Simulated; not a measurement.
# CoW3: a trial structure relaxed

Aim: relax CoW3 from this start, ReO3 type (Pm-3m, No. 221), and see where it ends.

Computed with an electronic-structure code (DFT r2SCAN, scalar-relativistic, plane waves, PAW, unless a step's input says otherwise).

1 further run of the same task is left out (it didn't finish).

## 1. The structure to begin with

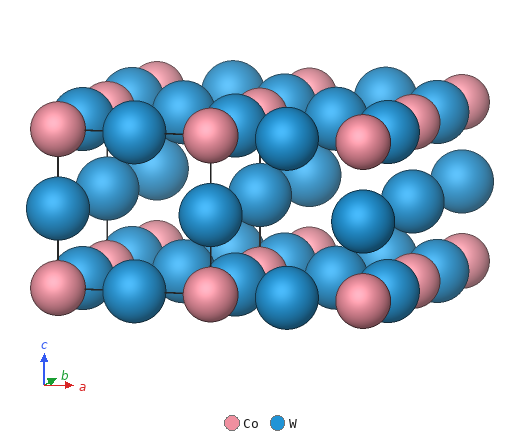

The starting structure, seen slightly off an axis (cobalt pink, tungsten blue). 2×2×1 cells are drawn. Atoms on the faces are drawn again on the opposite ones.

As a file:

```
Co W
1.0
     4.18615    0.00000    0.00000
     0.00000    4.18615    0.00000
     0.00000    0.00000    4.18615
Co W
1 3
Direct
  0.00000 0.00000 0.00000
  0.50000 0.00000 0.00000
  0.00000 0.50000 0.00000
  0.00000 0.00000 0.50000
```

## 2. Probe: one point at the start

Contents of input.yaml:

```yaml
crystal:
  lattice:
    - [4.1861529916, 0.0, 0.0]
    - [0.0, 4.1861529916, 0.0]
    - [0.0, 0.0, 4.1861529916]
  atoms:
    - { symbol: Co, position: [0.0, 0.0, 0.0], spin: 3.0 }
    - { symbol: W, position: [0.5, 0.0, 0.0] }
    - { symbol: W, position: [0.0, 0.5, 0.0] }
    - { symbol: W, position: [0.0, 0.0, 0.5] }
basis:
  ecutwfc: 500
kpoints:
  mp_grid: { grid: [4, 4, 4] }
hamiltonian:
  xc: r2scan
scf:
  occupations: { method: gaussian, width: 0.1 }
  lower_state_search: "off"
output:
  forces: true
  stress: true
  eigenvalues: true
  populations: true
magnetization:
  spin_polarized: true
```

The run is started by

```bash
$ dft run input.yaml --threads 1 --pin off --max-ram 2560MiB --backend cpu --events-out ev --progress --plain --runs-dir out
```

Output, cut to the lines that bear on the results:

```text
Warning: RAYON_NUM_THREADS=1 ignored (pool sized by the plan → 1); use --threads N
[...]
Pseudopotentials: kind: paw
Pseudopotential: Co, paw, valence charge 17, recommended cutoff 500 eV (meta_gga), Co.paw
Pseudopotential: W, paw, valence charge 14, recommended cutoff 500 eV (meta_gga), W.paw
Functional definition: r2SCAN
[...]
Crystal: 4 atoms, lattice volume = 73.358 Å³
Basis set: ecut = 500 eV, 1863 PW (Γ), exchange–correlation on 128×128×128 points (64 copies of the dense FFT grid, shifted against one another)
Bands: 38, of which v1, the nominal top of the filled ones, is band 30 counted from 1 (29 counted from 0)
Symmetry: 48 space group operations
Space group: Pm-3m (ITA 221), of the structure as read, at distance tolerance 4.2e-5 Å
Magnetic group: BNS 221.92 (UNI 1594), of the structure as read, at distance tolerance 4.2e-5 Å
k-points: 10 of 64
[...]
WARN: the starting moments were not kept: the SCF closed with an absolute magnetisation of 4.7e-5 μB, where they sum to 3 μB in size (1 site). That is at most 0.1 of that sum. Measured as dr2_m measures the in/out step, that magnetisation stands 1.2e-9 eV from none, at or under the [...]
Free energy (F): -36311.217737 eV
[...]
E sigma→0 (E₀):  -36311.203280 eV
Entropy (-TS):   -0.028915 eV (-7.229 meV/atom)
Fermi energy:    16.499923 eV
[...]
--- Forces (eV/Å), atoms counted from 1 ---
  atom   1  Co    -0.00000000     0.00000000     0.00000000
  atom   2  W      0.00000000    -0.00000000     0.00000000
  atom   3  W      0.00000000     0.00000000    -0.00000000
  atom   4  W      0.00000000     0.00000000     0.00000000
[...]
--- Stress (GPa, compression-positive) ---
       41.887859       0.000000       0.000000
        0.000000      41.887859       0.000000
        0.000000       0.000000      41.887859
  P = ⅓ Tr σ = 41.8879 GPa (418.879 kbar)
--- Band table (eV; the first three rows and the last of 20) ---
[...]
--- Löwdin populations: 4 sites ---
  site symbol       q [e]    m [muB]
     0     Co     16.7917     0.0000
     1      W     13.9174     0.0000
     2      W     13.9174     0.0000
     3      W     13.9174     0.0000
  spilling = 0.007731 (of n_electrons = 59.000000)
```

It took 33 s on 1 thread of Intel Xeon Platinum 8259CL at 2.50GHz (Skylake/Cascade Lake), shared host; peak memory 0.57 GiB.

Per atom:

```
atom  Löwdin electrons
 Co1             16.79
  W2             13.92
  W3             13.92
  W4             13.92
```

The Löwdin counts miss 0.46 of the 59 electrons, which the atomic orbitals do not span, so they are no charges.

Read-out: pressure 41.9 GPa, largest force 0.00 eV/Å, gap on this mesh none (metal). Stress or forces are large, so a loose relaxation on a coarse mesh comes first.

(Part 1 of 3 ends here.)
